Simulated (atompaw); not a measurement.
## Pseudopotential generation, with input and output: Pm

System: promethium (Pm, Z = 61), core [Kr] 4d10 5s2, reference valence 4f4.5 5p6 5d0.5 6s2 6p0, valence charge 13.
Method: PAW (atompaw) potential, LDA (PW92), scalar-relativistic, made with atompaw 4.2.0.5.

## Input
```
Pm 61
LDA-PW scalarrelativistic loggrid 2001 logderivrange -4 5 226
6 6 5 4 0 0
6 1 0
5 2 0.5
4 3 4.5
0 0 0
c
c
c
c
c
v
c
c
c
v
v
c
c
v
v
3
3.00 2.90 2.45 1.90
y
3.25
n
n
y
0.25
n
y
0.1
n
custom rrkj gramschmidtortho sinc
bessel
3.00
3.00
2.05
3.00
3.00
3.00
1.70
1.70
```

The lines that ask for output files, and the closing END, are left off the end of the input.

Hardware: 1 CPU thread, shared host.

Launched with:
```bash
atompaw < Pm.input > Pm.log
```

## The program's output
```
 Completed calculations for Pm (AE)

 Exchange-correlation type: LDA, Perdew-Wang correlation

 Radial integration grid is logarithmic
 r0 =   1.1058793E-04 h =   6.7458638E-03   n =      2001 rmax =   8.0000000E+01

 Scalar relativistic calculation

 AEatom converged in  37 iterations
   nz     =  61.00
   delta  =       3.488130368004E-15

 All Electron Orbital energies:
  n  l      occupancy      energy
  1  0      2.0000000E+00 -3.3061928E+03
  2  0      2.0000000E+00 -5.3781700E+02
  3  0      2.0000000E+00 -1.1744831E+02
  4  0      2.0000000E+00 -2.3508217E+01
  5  0      2.0000000E+00 -3.2075668E+00
  6  0      2.0000000E+00 -2.8612959E-01
  2  1      6.0000000E+00 -4.8052615E+02
  3  1      6.0000000E+00 -9.9459001E+01
  4  1      6.0000000E+00 -1.7595906E+01
  5  1      6.0000000E+00 -1.7701912E+00
  6  1      0.0000000E+00 -9.8881607E-02
  3  2      1.0000000E+01 -7.4742377E+01
  4  2      1.0000000E+01 -9.2424050E+00
  5  2      5.0000000E-01 -1.8092617E-01
  4  3      4.5000000E+00 -3.5778478E-01

 Total energy
   Total                    :   -20026.98105728147493

 ---
 Completed calculations for Pm (SC)

 Exchange-correlation type: LDA, Perdew-Wang correlation

 Radial integration grid is logarithmic
 r0 =   1.1058793E-04 h =   6.7458638E-03   n =      2001 rmax =   8.0000000E+01

 Scalar relativistic calculation

 SCatom converged in   4 iterations
   nz     =  61.00
   delta  =       7.056666444205E-17

 Valence Electron Orbital energies:
  n  l      occupancy      energy
   6  0      2.0000000E+00 -2.8612959E-01
   5  1      6.0000000E+00 -1.7701912E+00
   6  1      0.0000000E+00 -9.8881608E-02
   5  2      5.0000000E-01 -1.8092617E-01
   4  3      4.5000000E+00 -3.5778478E-01

 Total energy
   Total                    :   -20026.98105727011716
   Valence                  :     -519.96608655670957

 PAW parameters:
       lmax =            3
         rc =    3.0147036244253580
        irc =         1515
   rc_shape =    2.9147118016843407
    rc_vloc =    2.4623529646769131
    rc_core =    1.9055323814051850
   Vloc: truncated form - Vps(r)=A.sin(qr)/r for r<rc
   Projector type: RRKJ pseudization + Gram-Schmidt ortho.
   Sinc^2 compensation charge shape zeroed at   2.9147E+00

 Number of basis functions     8
 No.   n  nodes  l      Energy         Cp coeff         Occ
  1    6    5    0   -0.2861296E+00  0.1000000E+01  0.2000000E+01
  2  999    6    0    0.3250000E+01  0.2823179E+00  0.0000000E+00
  3    5    3    1   -0.1770191E+01  0.1000000E+01  0.6000000E+01
  4    6    4    1   -0.9888161E-01  0.4384627E+00  0.0000000E+00
  5    5    2    2   -0.1809262E+00  0.1000000E+01  0.5000000E+00
  6  999    3    2    0.2500000E+00 -0.2771207E-02  0.0000000E+00
  7    4    0    3   -0.3577848E+00  0.1000000E+01  0.4500000E+01
  8  999    1    3    0.1000000E+00  0.5141170E-01  0.0000000E+00

 Eigenvalues of overlap operator (in the basis of projectors):
    1       -1.56909215E-02
    2        1.37645951E-01
    3        2.12627591E-01
    4        3.12721095E+00
    5        4.36204962E+00
    6        8.91978805E+00
    7        1.56832690E+01
    8        4.45361371E+01

The overlap operator has at least one negative eigenvalue!
It might be not positive definite...
Program is stopping.
This probably means that your projectors are too similar
or that your PAW basis is incomplete.
Advice: try to change your input parameters (f.i. : reference energies).
```

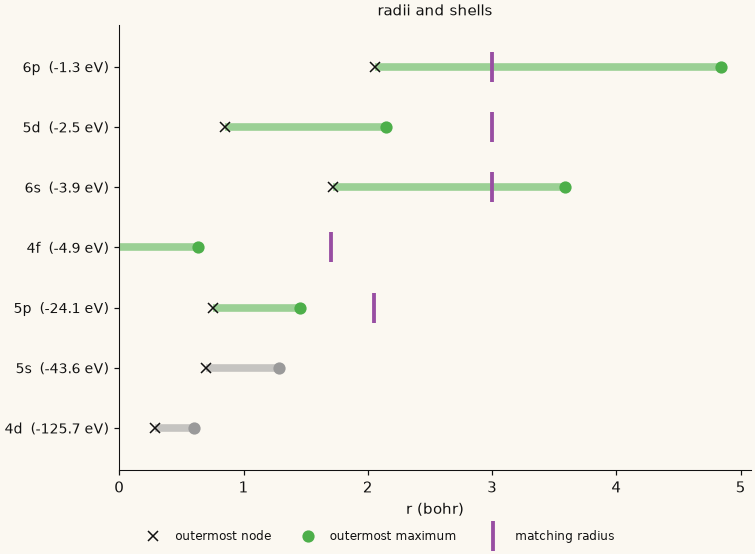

*Outer shells of the all-electron reference atom: each bar runs from the outermost node (or the nucleus) to the outermost maximum of u(r); the tick is the radius chosen for the pseudo-wave. Shells without a tick have no pseudo-wave of their own. Levels, nodes and maxima are from ld1.x, scalar-relativistic.*

- Radii against the shells: 5p: 2.05 bohr, outside the maximum; 4f: 1.70 bohr, outside the maximum; 6s: 3.00 bohr, between node and maximum; 5d: 3.00 bohr, outside the maximum; 6p: 3.00 bohr, between node and maximum.

## Outcome

- outcome: ended with an error
- wall time: 15 s

## Diagnosis

The generator stopped with the message “atompaw: The overlap operator has at least one negative eigenvalue!”. In words: the overlap operator built from these waves and projectors is not positive definite.
